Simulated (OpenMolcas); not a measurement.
**Multiconfigurational calculation, with input and output: Tm²⁺ complex**

Tm²⁺ with 6 ligands (Cl; octahedron, 2.73 Å), embedded in Cs2NaYCl6 by model potentials and point charges, whose field is part of the energies. Computed at this level: state-averaged SS-CASPT2, IPEA shift 0.25, imaginary shift 0.1 hartree, closed shells 5s 5p of the metal and the valence shells of the ligands correlated, active space 13 electrons in the shell 4f, basis ANO-RCC-VDZP on the metal and ANO-RCC-VDZP on the ligands, DKH2 scalar Hamiltonian, spin-orbit coupling by RASSI with atomic mean-field integrals (OpenMolcas).

**The input**
```
&GATEWAY
Basis set
Tm.ANO-RCC-VDZP.
Tm1 0.0 0.0 0.0 Angstrom
End of basis
Basis set
Cl.ANO-RCC-VDZP.
L1 2.730000 0.000000 0.000000 Angstrom
L2 0.000000 2.730000 0.000000 Angstrom
L3 0.000000 0.000000 2.730000 Angstrom
End of basis
Basis set
Na.EMB-AIMP.Al-Abdalla.7s4p.1s1p.ECP.Cs2NaYCl6.
PseudoCharge
* 3 symmetry-unique lattice sites within 7.6 angstrom
End of basis
Basis set
Cs.EMB-AIMP.Al-Abdalla.0s.0s.ECP.Cs2NaYCl6.
PseudoCharge
* 4 symmetry-unique lattice sites within 7.6 angstrom
End of basis
Basis set
Cl.EMB-AIMP.Al-Abdalla.0s.0s.ECP.Cs2NaYCl6.
PseudoCharge
* 12 symmetry-unique lattice sites within 7.6 angstrom
End of basis
Basis set
Y.EMB-AIMP.Al-Abdalla.0s.0s.ECP.Cs2NaYCl6.
PseudoCharge
* 6 symmetry-unique lattice sites within 7.6 angstrom
End of basis
Symmetry
XYZ
AngMom=0.0 0.0 0.0
AMFI
RICD
XField
1564 Angstrom 0
* Evjen-weighted lattice charges
&SEWARD
&RASSCF
FileOrb=start.orb
Symmetry=2
Spin=2
nActEl=13 0 0
Inactive=42 39
Ras2=0 7
CIRoot=7 7 1
SDav=7
CIMx=300
Iter=150 100
PrWF=0.3
OrbListing=Nothing
MaxOrb=0
LevShft=1.0
>>> COPY $Project.JobIph JOB001
&RASSI
NrOfJobIphs=1 7
1 2 3 4 5 6 7
IphNames
JOB001
EJob
SpinOrbit
DIPRint=1.0
SOCoupling=1000.0
Subsets=2
Property=9
'ANGMOM' 1 'ANGMOM' 2 'ANGMOM' 3 'MLTPL  1' 1 'MLTPL  1' 2 'MLTPL  1' 3
'AMFI' 1 'AMFI' 2 'AMFI' 3
SOProperty=3
'ANGMOM' 1 'ANGMOM' 2 'ANGMOM' 3
>>> COPY JOB001 $Project.JobIph
&CASPT2
Multistate=7 1 2 3 4 5 6 7
NoMult
Frozen=29 24
IPEA=0.25
Imaginary=0.1
MaxIter=60
WThr=0.0 0.3 0.05
PrWF=0.5
NoMix
```

The file start.orb holds starting orbitals from an earlier step. A driver script formed the levels outside the program, from RASSI's spin-orbit matrix and the CASPT2 energies (for multi-state variants, the effective Hamiltonian), averaged over the components of each term or state. The log and the time are those of the CASPT2 step.

Run as:
```bash
OMP_NUM_THREADS=1 MOLCAS_MEM=2457 MOLCAS_PROJECT=a pymolcas a.inp > a.log  # once for each step of the input, in one work folder
```

**Log (extracts)**
```
--- CASPT2 ---
Orbital specifications:
      -----------------------

      Symmetry species                           1   2
                                                ag  au
      Frozen orbitals                           29  24
      Inactive orbitals                         13  15
      Active orbitals                            0   7
      Secondary orbitals                        60  52
      Deleted orbitals                           0   0
      Number of basis functions                102  98
Type of calculation                        SS-CASPT2
      Fock operator                              state-specific
      IPEA shift                                 0.25
      Real shift                                 0.00
      Imaginary shift                            0.10
      The input orbitals will be transformed to quasi-canonical
Reference energy:      -16321.4040050573
      E2 (Non-variational):      -1.9756107540
      Shift correction:          -0.0020267397
      E2 (Variational):          -1.9776374937
      Total energy:          -16323.3816425510
      Residual norm:              0.0000002901
      Reference weight:           0.64417
      Contributions to the CASPT2 correlation energy
      Active & Virtual Only:         -0.5685161184
      One Inactive Excited:          -0.3338768357
      Two Inactive Excited:          -1.0732177999
Reference energy:      -16321.4040050572
      E2 (Non-variational):      -1.9756111474
      Shift correction:          -0.0020267419
      E2 (Variational):          -1.9776378893
      Total energy:          -16323.3816429466
      Residual norm:              0.0000002899
      Reference weight:           0.64417
      Contributions to the CASPT2 correlation energy
      Active & Virtual Only:         -0.5685162398
      One Inactive Excited:          -0.3338771788
      Two Inactive Excited:          -1.0732177288
::    CASPT2 Root  1     Total energy: -16323.38164255
::    CASPT2 Root  2     Total energy: -16323.38164295
::    CASPT2 Root  3     Total energy: -16323.38156411
::    CASPT2 Root  4     Total energy: -16323.38087198
::    CASPT2 Root  5     Total energy: -16323.38096825
::    CASPT2 Root  6     Total energy: -16323.38100448
::    CASPT2 Root  7     Total energy: -16323.38032867
```

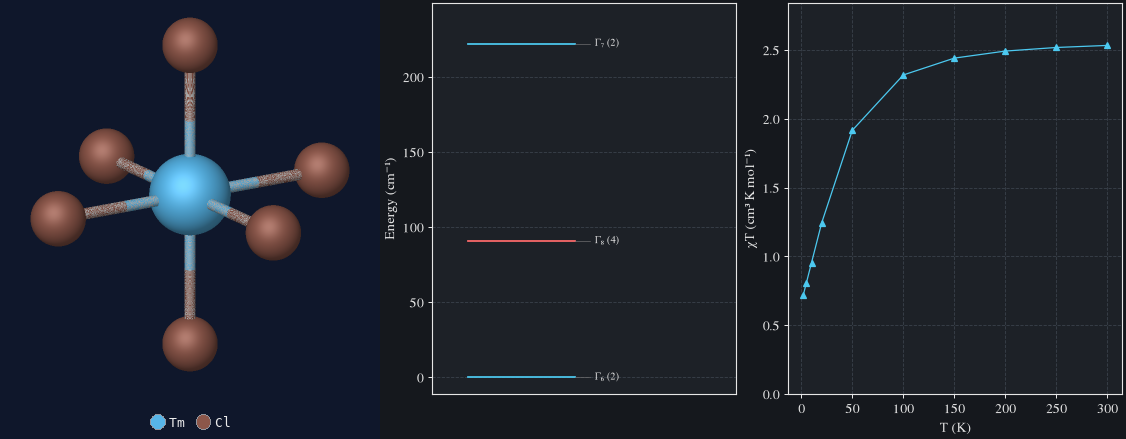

Tm²⁺ (4f¹³) as a dopant in Cs₂NaYCl₆, a cluster with its 6 nearest Cl⁻ at 2.730 Å (octahedron) embedded in model potentials and point charges; the geometry was set, not optimised, and its levels and susceptibility. Labels give the representation in O, Td, D4 or D3 as the site allows (double group for half-integer spin) where it could be assigned and, in brackets, the degeneracy; spin-free states, where drawn, share the zero of the spin-orbit levels. Powder susceptibility by Van Vleck's formula. The ground level is Γ₆, a Kramers doublet, 100 % from states of spin multiplicity 2. Its principal g values are 2.66, 2.66 and 2.66, isotropic. The next level lies at 91 cm⁻¹ (Γ₈). The lowest J multiplet spreads over 222 cm⁻¹. χT is 0.721 cm³ K mol⁻¹ at 2 K and 2.53 at 300 K, an effective moment of 4.50 μB.

**Summary**

- outcome: converged
- energy of the lowest spin-free term: −16323.38162 hartree
- energy of the lowest spin-orbit level: −16323.39881 hartree
- CASPT2 correlation energy: −1.9776 hartree
- largest spread among components of a term: 29.1 cm⁻¹
- lowest reference weight: 0.644
- hardware: 1 thread of Intel Xeon @ 2.50GHz (Skylake/Cascade Lake), 16 GiB of memory available, shared host
- wall time: 62 s
- peak memory: 0.6 GiB

**Remarks**

Limits: the geometry is set by hand, with no relaxation.
